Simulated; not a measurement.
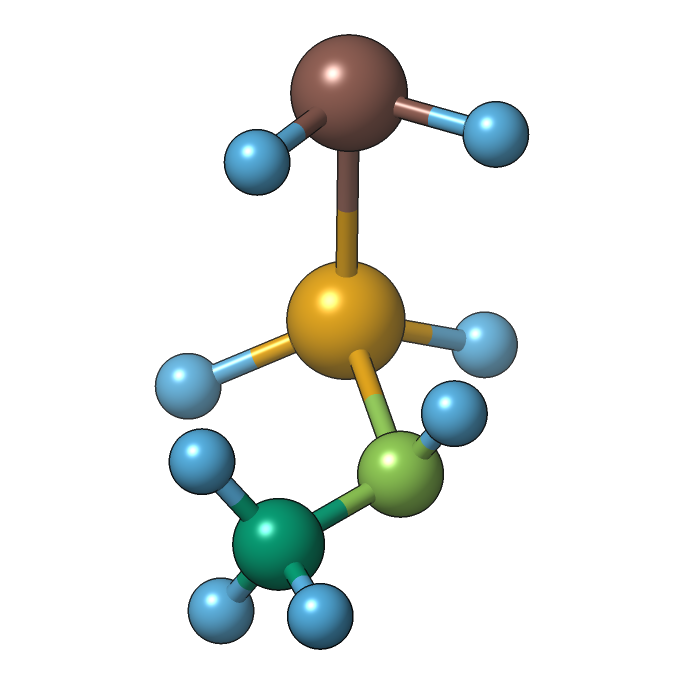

Rendered structure (ball-and-stick style). Every bond is drawn as one stick, whatever its order. Colours: gallium orange, oxygen green, carbon teal, hydrogen blue, arsenic brown.

Computed geometry: PBE0-D4/def2-TZVP optimisation.

Q: Give the formula.

A: CH₈AsGaO, 12 atoms: 1 carbon, 8 hydrogen, 1 arsenic, 1 gallium and 1 oxygen.

Q: Count the bonded pairs by element.

A: 3 C–H, 2 Ga–H, 2 As–H, 1 Ga–O, 1 C–O, 1 O–H, 1 As–Ga. Sticks follow a distance rule.

Q: Give the symmetry (Schoenflies symbol).

A: C1.

A run of the PBE0-D4/def2-TZVP calculation behind this (12 atoms in its input) needed 79 s (wall time) on 8 threads of Arm Neoverse V2. The host was shared, so the time is rough. The program was a development build.
